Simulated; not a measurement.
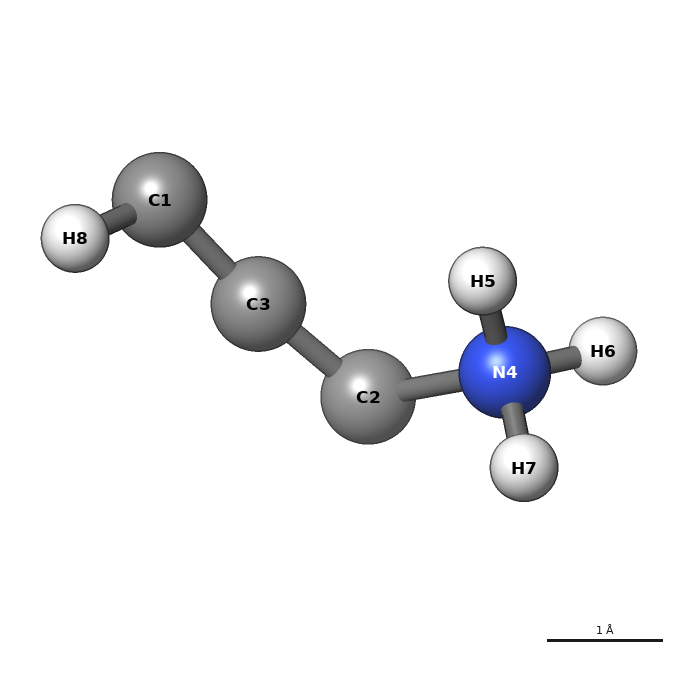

Orthographic view with a scale bar. State: charge −1, singlet. The geometry was computed by an optimisation with PBE0-D4/def2-TZVPD. No frequency run is at hand to confirm it as a minimum.

Give an XYZ file in the frame of the picture: x to the right, y up, z towards the viewer, origin at the mean of the atomic positions.

```xyz
8
C3H4N
C   -1.85   1.10  -0.12
C   -0.03  -0.61  -0.93
C   -0.99   0.20  -0.49
N    1.16  -0.40   0.06
H    0.97   0.39   0.69
H    2.01  -0.22  -0.46
H    1.33  -1.23   0.63
H   -2.59   0.77   0.62
```

The PBE0-D4/def2-TZVPD run behind this (8 atoms in its input) took 57 s on 2 threads of Arm Neoverse V1. The host was shared with other jobs. The program was a development build.
